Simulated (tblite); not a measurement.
C3H8BNO: geometry relaxation (part 1 of 2)

C3H8BNO, SMILES C=CCOBN, computed with GFN2-xTB geometry optimisation, gas phase (tblite 0.8.0).

It belongs to a series of runs on one base structure; here: terminal C group replaced by H.

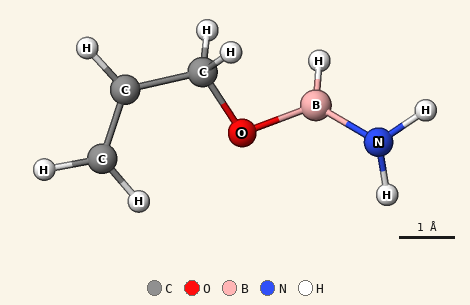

Figure 1. The input geometry (ball-and-stick view, seen on its broad side). Bond lengths as drawn: B–H 1.19 Å, B–N 1.49 Å, B–O 1.47 Å, C–C 1.34 to 1.49 Å, C–H 1.08 to 1.12 Å, C–O 1.39 Å and H–N 1.04 to 1.05 Å.

### Results in brief

```json
{"quantity": "outcome", "value": "converged"}
{"quantity": "total energy", "value": "−510.2198 eV"}
{"quantity": "hardware", "value": "1 CPU thread, shared host"}
{"quantity": "wall time", "value": "0.61 s"}
{"quantity": "peak memory", "value": "0.18 GiB"}
```

### Input file
```
{"job": {"kind": "relax", "xc": "GFN2-xTB", "basis": "xTB"}, "charge": 0, "multiplicity": 1}
C     -2.288800    -0.152900     0.905900
C     -1.967500     0.610400    -0.150500
C     -0.542800     0.673800    -0.596900
O      0.297800    -0.113700     0.183100
B      1.635300     0.073200    -0.399800
N      2.754900     0.457100     0.504900
H     -3.358200    -0.168500     1.207900
H     -1.534800    -0.714000     1.435700
H     -2.745100     1.172300    -0.657300
H     -0.148100     1.718500    -0.461800
H     -0.420400     0.356300    -1.665300
H      1.735800    -0.261900    -1.534100
H      3.015300    -0.296300     1.175000
H      3.566000     0.925200     0.031000
```

The first line tells a small driver script what to run in tblite; the rest is the geometry in Å.

Command:
```bash
OMP_NUM_THREADS=1 python <driver script> task.json out
```

### The program's output
```
step      E/eV     max force
  0    -508.71539    2.680
  1    -509.00704    1.409
  2    -509.14769    1.445
  3    -509.22283    0.935
  4    -509.31819    0.924
  5    -509.39226    0.911
  6    -509.49550    1.021
  7    -509.56344    1.087
  8    -509.64200    1.084
  9    -509.72526    0.834
 10    -509.77715    0.639
 11    -509.82084    0.896
 12    -509.84130    1.016
 13    -509.88397    0.557
 14    -509.91350    0.614
 15    -509.94654    0.608
 16    -509.96927    0.339
 17    -509.98804    0.369
 18    -510.00365    0.590
 19    -510.02210    0.446
 20    -510.04237    0.364
 21    -510.05590    0.358
 22    -510.06496    0.497
 23    -510.07482    0.337
 24    -510.08460    0.235
 25    -510.09124    0.188
 26    -510.09655    0.183
 27    -510.10088    0.171
 28    -510.10582    0.180
 29    -510.11000    0.187
 30    -510.11403    0.262
 31    -510.11868    0.175
 32    -510.12834    0.212
 33    -510.13716    0.205
 34    -510.14418    0.176
 35    -510.14749    0.163
 36    -510.14974    0.129
 37    -510.15194    0.125
 38    -510.15462    0.156
 39    -510.15718    0.129
 40    -510.15952    0.109
 41    -510.16177    0.123
 42    -510.16402    0.134
 43    -510.16621    0.125
 44    -510.16835    0.130
 45    -510.17035    0.124
 46    -510.17212    0.084
 47    -510.17350    0.092
 48    -510.17465    0.104
 49    -510.17586    0.132
 50    -510.17721    0.122
 51    -510.17839    0.082
 52    -510.17920    0.074
 53    -510.17982    0.069
 54    -510.18057    0.093
 55    -510.18148    0.108
 56    -510.18235    0.098
 57    -510.18303    0.066
 58    -510.18361    0.062
 59    -510.18429    0.076
 60    -510.18506    0.077
 61    -510.18572    0.072
 62    -510.18624    0.063
 63    -510.18672    0.058
 64    -510.18713    0.045
 65    -510.18735    0.040
 66    -510.18748    0.029
 67    -510.18761    0.029
 68    -510.18783    0.038
 69    -510.18810    0.041
 70    -510.18834    0.040
 71    -510.18851    0.044
 72    -510.18868    0.041
 73    -510.18890    0.043
 74    -510.18919    0.042
 75    -510.18951    0.052
 76    -510.18989    0.051
 77    -510.19042    0.064
 78    -510.19119    0.072
 79    -510.19219    0.078
 80    -510.19329    0.094
 81    -510.19420    0.091
 82    -510.19489    0.081
 83    -510.19423    0.132
 84    -510.19590    0.061
 85    -510.19643    0.057
 86    -510.19811    0.079
 87    -510.19848    0.080
 88    -510.19938    0.091
 89    -510.20025    0.074
 90    -510.20087    0.066
 91    -510.20125    0.054
 92    -510.20162    0.047
 93    -510.20178    0.056
 94    -510.20201    0.031
 95    -510.20211    0.027
 96    -510.20219    0.025
 97    -510.20229    0.032
 98    -510.20239    0.029
 99    -510.20250    0.043
100    -510.20266    0.032
101    -510.20283    0.025
102    -510.20294    0.023
103    -510.20304    0.036
104    -510.20318    0.041
105    -510.20344    0.047
106    -510.20394    0.061
107    -510.20474    0.081
108    -510.20570    0.088
109    -510.20654    0.107
110    -510.20699    0.126
111    -510.20757    0.087
112    -510.20821    0.067
113    -510.20933    0.106
114    -510.21057    0.097
115    -510.21149    0.065
116    -510.21243    0.102
117    -510.21309    0.172
118    -510.21364    0.097
119    -510.21418    0.079
120    -510.21493    0.150
121    -510.21578    0.179
122    -510.21650    0.059
123    -510.21333    0.401
124    -510.21729    0.042
125    -510.21758    0.038
126    -510.21789    0.139
127    -510.21820    0.068
128    -510.21839    0.035
129    -510.21880    0.042
130    -510.21906    0.034
131    -510.21925    0.032
132    -510.21938    0.026
133    -510.21949    0.031
134    -510.21956    0.026
135    -510.21954    0.034
136    -510.21965    0.025
137    -510.21967    0.012
138    -510.21970    0.016
139    -510.21975    0.019
140    -510.21977    0.012
141    -510.21979    0.011
142    -510.21982    0.010
```

### Trajectory as extended XYZ (Å, eV, eV/Å), 34 of the 143 frames kept, from step=0 to step=142
```
14
Properties=species:S:1:pos:R:3:forces:R:3 step=0 energy=-508.71539
C    -2.2888   -0.1529    0.9059   -0.9910   0.8790  -0.8270
C    -1.9675    0.6104   -0.1505   -0.2050  -1.1180   1.3150
C    -0.5428    0.6738   -0.5969   -0.0480   0.7930  -0.5980
O     0.2978   -0.1137    0.1831    2.6320   0.0810  -0.4970
B     1.6353    0.0732   -0.3998   -0.2730  -0.7760   2.1320
N     2.7549    0.4571    0.5049   -0.3380  -0.8950  -1.3350
H    -3.3582   -0.1685    1.2079    1.0880  -0.2450   0.0310
H    -1.5348   -0.7140    1.4357   -0.3130   0.0690  -0.0430
H    -2.7451    1.1723   -0.6573    0.4660   0.0050  -0.1450
H    -0.1481    1.7185   -0.4618   -0.6480  -0.2650  -0.5680
H    -0.4204    0.3563   -1.6653   -0.3570   0.4730   0.3440
H     1.7358   -0.2619   -1.5341    0.1350   0.7260   0.0430
H     3.0153   -0.2963    1.1750   -0.2330   1.4060  -0.6120
H     3.5660    0.9252    0.0310   -0.9150  -1.1330   0.7580
14
Properties=species:S:1:pos:R:3:forces:R:3 step=4 energy=-509.31819
C    -2.3085   -0.1422    0.8989   -0.5180  -0.4160   0.6420
C    -1.9534    0.5810   -0.1276    0.1520   0.3300  -0.5230
C    -0.5341    0.6744   -0.5956   -0.0690   0.2500  -0.1180
O     0.3789   -0.0731    0.1726    0.2550  -0.0280   0.1100
B     1.6460    0.0018   -0.3654   -0.3870  -0.0310   0.1520
N     2.7319    0.3940    0.4431    0.2340  -0.3480   0.0470
H    -3.3350   -0.1907    1.2304    0.1150  -0.0590   0.0530
H    -1.5707   -0.7060    1.4315    0.0500  -0.1600   0.1770
H    -2.6929    1.1672   -0.6680    0.3340  -0.0340  -0.0940
H    -0.2001    1.7231   -0.5088   -0.2820   0.0920  -0.2110
H    -0.4522    0.3917   -1.6565   -0.1330   0.0200  -0.0490
H     1.7510   -0.1805   -1.5144    0.1310   0.4050  -0.5710
H     3.0049   -0.2113    1.1874   -0.1220   0.2360   0.7140
H     3.5336    0.8501    0.0504    0.2400  -0.2570  -0.3290
14
Properties=species:S:1:pos:R:3:forces:R:3 step=9 energy=-509.72526
C    -2.3371   -0.1761    0.9380    0.4830   0.2030  -0.3890
C    -1.9474    0.5462   -0.1019    0.0050  -0.0590   0.1610
C    -0.5469    0.6982   -0.6030   -0.0140  -0.4200   0.1310
O     0.4118   -0.0078    0.1615   -0.1860   0.2840  -0.2410
B     1.6618   -0.0146   -0.3800    0.4830   0.5920  -0.3340
N     2.8136    0.1722    0.4118   -0.1590  -0.2250  -0.2530
H    -3.3499   -0.2276    1.2800   -0.1920   0.0260  -0.0420
H    -1.6028   -0.7482    1.4870   -0.0930   0.0670  -0.0500
H    -2.5807    1.1657   -0.7221   -0.4920  -0.1330   0.2350
H    -0.3189    1.7764   -0.6036    0.1410  -0.0030   0.1750
H    -0.5107    0.4058   -1.6652    0.0260  -0.1830   0.0370
H     1.7973    0.0544   -1.5910   -0.0150   0.0320   0.6770
H     2.9261   -0.0085    1.4016   -0.1850   0.2810  -0.3750
H     3.5831    0.6435   -0.0353    0.1980  -0.4620   0.2690
14
Properties=species:S:1:pos:R:3:forces:R:3 step=13 energy=-509.88397
C    -2.3243   -0.1805    0.9358   -0.2590  -0.0760   0.1950
C    -1.9537    0.5453   -0.0965    0.0690   0.0350  -0.2250
C    -0.5599    0.6903   -0.6129    0.0720   0.1980  -0.1000
O     0.4312    0.0317    0.1246    0.1360   0.1720   0.4380
B     1.6926    0.0936   -0.3960   -0.2990  -0.3150   0.1650
N     2.8458    0.0677    0.3899   -0.0180   0.3330   0.3370
H    -3.3523   -0.2259    1.2683    0.1220   0.0090  -0.0760
H    -1.6122   -0.7572    1.5012    0.0470   0.0360  -0.0520
H    -2.6358    1.1419   -0.6962   -0.1410  -0.1540   0.2250
H    -0.3301    1.7754   -0.5991   -0.0600  -0.1120  -0.1220
H    -0.5199    0.3669   -1.6640   -0.0790   0.0160  -0.0820
H     1.8128    0.1280   -1.5535    0.1900   0.2340  -0.4680
H     2.8571    0.1001    1.4035   -0.0970  -0.0520  -0.3760
H     3.6481    0.5023   -0.0271    0.3180  -0.3250   0.1400
14
Properties=species:S:1:pos:R:3:forces:R:3 step=17 energy=-509.98804
C    -2.3268   -0.1860    0.9418    0.0980  -0.0840   0.0150
C    -1.9529    0.5282   -0.1000   -0.1300  -0.0490   0.1630
C    -0.5621    0.6978   -0.6235   -0.1170   0.0450   0.0630
O     0.4590    0.1166    0.1576   -0.0040   0.0460  -0.2960
B     1.7004    0.1144   -0.4091    0.2710   0.1190  -0.0580
N     2.8530    0.0439    0.3877   -0.1280   0.3230  -0.1230
H    -3.3525   -0.2293    1.2576   -0.0730  -0.0210   0.0260
H    -1.6171   -0.7585    1.5066    0.1110  -0.0590   0.0870
H    -2.6942    1.0975   -0.6454    0.0670   0.0350  -0.1310
H    -0.3606    1.7758   -0.6362   -0.0660   0.2150  -0.2060
H    -0.5414    0.3452   -1.6704    0.1330  -0.0270   0.1460
H     1.8575    0.2471   -1.5768   -0.0930  -0.0890   0.0280
H     2.7850    0.1856    1.3783    0.0720  -0.1920   0.1550
H     3.7519    0.3012    0.0097   -0.1400  -0.2610   0.1290
14
Properties=species:S:1:pos:R:3:forces:R:3 step=22 energy=-510.06496
C    -2.3185   -0.2133    0.9597    0.0550   0.1080  -0.0690
C    -1.9607    0.5206   -0.0774    0.1000   0.0580  -0.0340
C    -0.5775    0.7318   -0.6243    0.0210  -0.0310  -0.0960
O     0.4785    0.1833    0.1243   -0.0570   0.1670   0.1620
B     1.7190    0.1638   -0.4444    0.0760   0.2380   0.2250
N     2.8373    0.1464    0.3912   -0.2960  -0.0850   0.3900
H    -3.3545   -0.2501    1.2644    0.1630  -0.1360   0.0410
H    -1.5922   -0.7698    1.5297   -0.0820   0.0450  -0.0070
H    -2.7048    1.0737   -0.6444    0.0620  -0.0620   0.0630
H    -0.4104    1.8203   -0.7181   -0.0880  -0.0550   0.0530
H    -0.5285    0.3285   -1.6441   -0.1580  -0.0320  -0.1860
H     1.8645    0.2740   -1.6074    0.0520  -0.0870  -0.0960
H     2.7664    0.1495    1.4016   -0.0500  -0.0760  -0.3310
H     3.7807    0.1208    0.0672    0.2030  -0.0530  -0.1160
14
Properties=species:S:1:pos:R:3:forces:R:3 step=26 energy=-510.09655
C    -2.3028   -0.2124    0.9614    0.0450  -0.0620   0.0870
C    -1.9474    0.5224   -0.0726   -0.0660  -0.0670  -0.0440
C    -0.5798    0.7431   -0.6423   -0.0470   0.0560  -0.0160
O     0.4900    0.2550    0.1245    0.0370   0.1760  -0.0340
B     1.7325    0.2341   -0.4419   -0.0220  -0.1050  -0.0390
N     2.8393    0.1498    0.4016   -0.0080  -0.0700  -0.0170
H    -3.3305   -0.2843    1.2754   -0.0080   0.0080  -0.0340
H    -1.5934   -0.7693    1.5430    0.1710  -0.0080   0.0310
H    -2.7035    1.0527   -0.6353   -0.0540   0.0610  -0.0460
H    -0.4560    1.8327   -0.7541    0.0060   0.0250  -0.0650
H    -0.5529    0.3138   -1.6581   -0.0040   0.0030   0.0110
H     1.8799    0.2914   -1.6180    0.0340   0.0030   0.1340
H     2.7396    0.1449    1.4005   -0.0210  -0.0650   0.0520
H     3.7842    0.0056    0.0938   -0.0630   0.0440  -0.0210
14
Properties=species:S:1:pos:R:3:forces:R:3 step=30 energy=-510.11403
C    -2.2759   -0.2241    0.9764    0.0260   0.0120  -0.1120
C    -1.9502    0.5085   -0.0731    0.0590   0.0990   0.0300
C    -0.5930    0.7694   -0.6606    0.0070   0.0410   0.0070
O     0.5011    0.3606    0.1166   -0.0690  -0.0640   0.0270
B     1.7389    0.2584   -0.4399   -0.0870   0.0230   0.0570
N     2.8336    0.1400    0.4161   -0.2500  -0.0750   0.0220
H    -3.3071   -0.3168    1.2820    0.0880  -0.0110   0.0130
H    -1.5495   -0.7670    1.5601    0.0290   0.1080  -0.0980
H    -2.7036    1.0468   -0.6410   -0.0930  -0.1450   0.1180
H    -0.5022    1.8561   -0.8109   -0.0760   0.0640  -0.0730
H    -0.5724    0.3078   -1.6640    0.0990  -0.0080   0.0650
H     1.9024    0.3004   -1.6049    0.0460  -0.0250  -0.0830
H     2.7185    0.1115    1.4121    0.0020  -0.0260   0.0830
H     3.7588   -0.0720    0.1088    0.2200   0.0060  -0.0570
14
Properties=species:S:1:pos:R:3:forces:R:3 step=34 energy=-510.14418
C    -2.2214   -0.2351    0.9664    0.0700   0.0900   0.0240
C    -1.9463    0.5217   -0.0783   -0.0860  -0.0040   0.0470
C    -0.6101    0.8215   -0.6855   -0.0100   0.0060  -0.0240
O     0.4861    0.4844    0.1191    0.0330  -0.1110  -0.0040
B     1.7150    0.2782   -0.4218    0.1360   0.0240  -0.0450
N     2.7931    0.0695    0.4378    0.0660  -0.0650   0.0990
H    -3.2428   -0.3577    1.2862    0.0570  -0.0870   0.0760
H    -1.4551   -0.7223    1.5435    0.0210  -0.0050  -0.0370
H    -2.7567    1.0009   -0.6102   -0.0420   0.0250  -0.0970
H    -0.5710    1.9000   -0.8986   -0.0010   0.0610  -0.0400
H    -0.5596    0.2979   -1.6537    0.0510   0.0270  -0.0410
H     1.9438    0.2836   -1.5823   -0.1760   0.0110  -0.0020
H     2.6946    0.0429    1.4379   -0.0020   0.0110  -0.0230
H     3.7298   -0.1061    0.1173   -0.1180   0.0150   0.0660
14
Properties=species:S:1:pos:R:3:forces:R:3 step=39 energy=-510.15718
C    -2.1929   -0.2198    0.9721    0.0150  -0.0500  -0.0480
C    -1.9533    0.5321   -0.0857    0.0080  -0.0250  -0.0040
C    -0.6144    0.8409   -0.6981   -0.0370  -0.0230  -0.0150
O     0.4828    0.5075    0.1136   -0.0870   0.0240   0.0090
B     1.7156    0.2810   -0.4142   -0.1120   0.0000   0.0360
N     2.7753    0.0280    0.4581   -0.0280   0.0440  -0.1180
H    -3.2004   -0.3966    1.3136    0.0470   0.0320   0.0170
H    -1.4074   -0.7038    1.5267    0.0670   0.0770  -0.0360
H    -2.7772    0.9898   -0.6242    0.0750  -0.0260   0.0170
H    -0.5918    1.9186   -0.9337    0.0750  -0.0270   0.0730
H    -0.5479    0.3090   -1.6614   -0.0190   0.0120  -0.0200
H     1.9143    0.2842   -1.5782    0.0020   0.0020  -0.0080
H     2.6842    0.0231    1.4569   -0.0450   0.0030   0.0390
H     3.7125   -0.1145    0.1325    0.0390  -0.0420   0.0570
14
Properties=species:S:1:pos:R:3:forces:R:3 step=43 energy=-510.16621
C    -2.1600   -0.2181    0.9668    0.0480  -0.0290  -0.0260
C    -1.9580    0.5335   -0.0984    0.0200  -0.0380   0.0100
C    -0.6251    0.8537   -0.7128    0.0410   0.0100   0.0180
O     0.4625    0.5368    0.1174    0.0430  -0.1050   0.0100
B     1.6911    0.2816   -0.4052    0.0900   0.0030  -0.0180
N     2.7554    0.0151    0.4615   -0.0440   0.0290   0.0800
H    -3.1501   -0.4217    1.3388    0.0150   0.0330   0.0060
H    -1.3402   -0.6660    1.5005    0.0480   0.0270   0.0040
H    -2.7939    0.9718   -0.6278    0.0040   0.0110  -0.0400
H    -0.5892    1.9285   -0.9472   -0.0440   0.0520   0.0260
H    -0.5416    0.3199   -1.6738   -0.0350   0.0030   0.0060
H     1.8877    0.2822   -1.5716    0.0050  -0.0110   0.0250
H     2.6573   -0.0002    1.4621   -0.0940   0.0320  -0.0240
H     3.7034   -0.1374    0.1674   -0.0970  -0.0170  -0.0770
14
Properties=species:S:1:pos:R:3:forces:R:3 step=47 energy=-510.17350
C    -2.1294   -0.2232    0.9603    0.0070   0.0650   0.0350
C    -1.9558    0.5289   -0.1091    0.0020   0.0320  -0.0110
C    -0.6251    0.8618   -0.7188   -0.0140   0.0030   0.0060
O     0.4523    0.5292    0.1178   -0.0120   0.0070  -0.0610
B     1.6828    0.2822   -0.4017   -0.0340  -0.0350  -0.0050
N     2.7338    0.0113    0.4747    0.0000   0.0200  -0.0180
H    -3.1068   -0.4332    1.3619    0.0340  -0.0080  -0.0270
H    -1.2822   -0.6331    1.4829   -0.0100  -0.0200   0.0020
H    -2.7915    0.9622   -0.6444   -0.0190  -0.0520   0.0230
H    -0.5928    1.9422   -0.9422   -0.0090  -0.0540   0.0470
H    -0.5471    0.3333   -1.6843    0.0290   0.0450   0.0180
H     1.8681    0.2792   -1.5662    0.0840   0.0000  -0.0380
H     2.6164   -0.0050    1.4720   -0.0140   0.0180   0.0040
H     3.6767   -0.1562    0.1747   -0.0430  -0.0220   0.0260
14
Properties=species:S:1:pos:R:3:forces:R:3 step=52 energy=-510.17920
C    -2.0867   -0.2139    0.9676   -0.0230  -0.0430   0.0170
C    -1.9530    0.5282   -0.1130    0.0100  -0.0300  -0.0040
C    -0.6345    0.8820   -0.7315    0.0180   0.0160  -0.0240
O     0.4491    0.5669    0.0999    0.0080  -0.0120  -0.0060
B     1.6757    0.2912   -0.4094    0.0260   0.0030  -0.0240
N     2.7067    0.0097    0.4872   -0.0380  -0.0240   0.0090
H    -3.0502   -0.4589    1.3765   -0.0390  -0.0050   0.0370
H    -1.2210   -0.6045    1.4729    0.0080   0.0110   0.0380
H    -2.8091    0.9234   -0.6434   -0.0100  -0.0040   0.0060
H    -0.6236    1.9594   -0.9534    0.0150   0.0570   0.0060
H    -0.5454    0.3526   -1.6923   -0.0070   0.0270  -0.0690
H     1.8923    0.2862   -1.5700    0.0110  -0.0240  -0.0080
H     2.5619   -0.0087    1.4811    0.0080   0.0140  -0.0020
H     3.6373   -0.2339    0.2056    0.0140   0.0110   0.0240
14
Properties=species:S:1:pos:R:3:forces:R:3 step=56 energy=-510.18235
C    -2.0776   -0.2150    0.9752    0.0060  -0.0130  -0.0220
C    -1.9501    0.5179   -0.1138    0.0060   0.0080  -0.0490
C    -0.6357    0.8874   -0.7411   -0.0080   0.0140   0.0170
O     0.4490    0.5580    0.0828    0.0040   0.0160  -0.0390
B     1.6781    0.2889   -0.4224   -0.0130  -0.0230   0.0130
N     2.6922    0.0028    0.4907   -0.0190   0.0010   0.0230
H    -3.0390   -0.4645    1.3920    0.0290   0.0180  -0.0110
H    -1.2053   -0.5920    1.4808   -0.0150   0.0040   0.0360
H    -2.8114    0.9045   -0.6434   -0.0020  -0.0160   0.0080
H    -0.6226    1.9734   -0.9351   -0.0320  -0.0440   0.0000
H    -0.5463    0.3791   -1.7168   -0.0400   0.0690   0.0320
H     1.9086    0.2848   -1.5800   -0.0020  -0.0270  -0.0030
H     2.5381    0.0112    1.4833   -0.0120  -0.0130  -0.0060
H     3.6215   -0.2569    0.2259    0.0980   0.0050   0.0020
14
Properties=species:S:1:pos:R:3:forces:R:3 step=60 energy=-510.18506
C    -2.0612   -0.2181    0.9739    0.0130   0.0330   0.0260
C    -1.9473    0.5103   -0.1202   -0.0080  -0.0040   0.0480
C    -0.6407    0.9002   -0.7487   -0.0020  -0.0040  -0.0060
O     0.4488    0.5712    0.0658    0.0090  -0.0020   0.0310
B     1.6761    0.2794   -0.4270    0.0290  -0.0050  -0.0200
N     2.6788   -0.0160    0.4975    0.0700   0.0000  -0.0320
H    -3.0167   -0.4704    1.4007   -0.0120  -0.0020  -0.0310
H    -1.1876   -0.5749    1.4917    0.0110  -0.0040  -0.0140
H    -2.8189    0.8835   -0.6406   -0.0040  -0.0130  -0.0380
H    -0.6387    1.9854   -0.9329   -0.0350   0.0570   0.0340
H    -0.5548    0.4140   -1.7324   -0.0070  -0.0270  -0.0370
H     1.9231    0.2673   -1.5819   -0.0260  -0.0310   0.0040
H     2.5206    0.0078    1.4885   -0.0260  -0.0130   0.0180
H     3.6180   -0.2601    0.2435   -0.0130   0.0160   0.0170
14
Properties=species:S:1:pos:R:3:forces:R:3 step=65 energy=-510.18735
C    -2.0498   -0.2116    0.9797   -0.0170  -0.0090  -0.0030
C    -1.9452    0.5055   -0.1222    0.0040  -0.0030  -0.0130
C    -0.6426    0.9072   -0.7530   -0.0020   0.0100   0.0180
O     0.4495    0.5640    0.0538    0.0060   0.0210  -0.0070
B     1.6781    0.2668   -0.4346   -0.0050   0.0000   0.0010
N     2.6779   -0.0120    0.4994   -0.0150  -0.0080   0.0090
H    -3.0054   -0.4712    1.4011   -0.0070  -0.0110   0.0060
H    -1.1728   -0.5615    1.4970   -0.0070   0.0200  -0.0060
H    -2.8208    0.8627   -0.6492    0.0180  -0.0150  -0.0060
H    -0.6498    1.9994   -0.9061    0.0080  -0.0110   0.0060
H    -0.5633    0.4432   -1.7504    0.0130   0.0110   0.0360
H     1.9226    0.2372   -1.5887   -0.0020  -0.0110  -0.0110
H     2.4993    0.0019    1.4883    0.0000   0.0100  -0.0220
H     3.6217   -0.2522    0.2625    0.0070  -0.0030  -0.0070
```

Hardware used: one thread of Arm Neoverse V1. The machine was shared with other jobs.
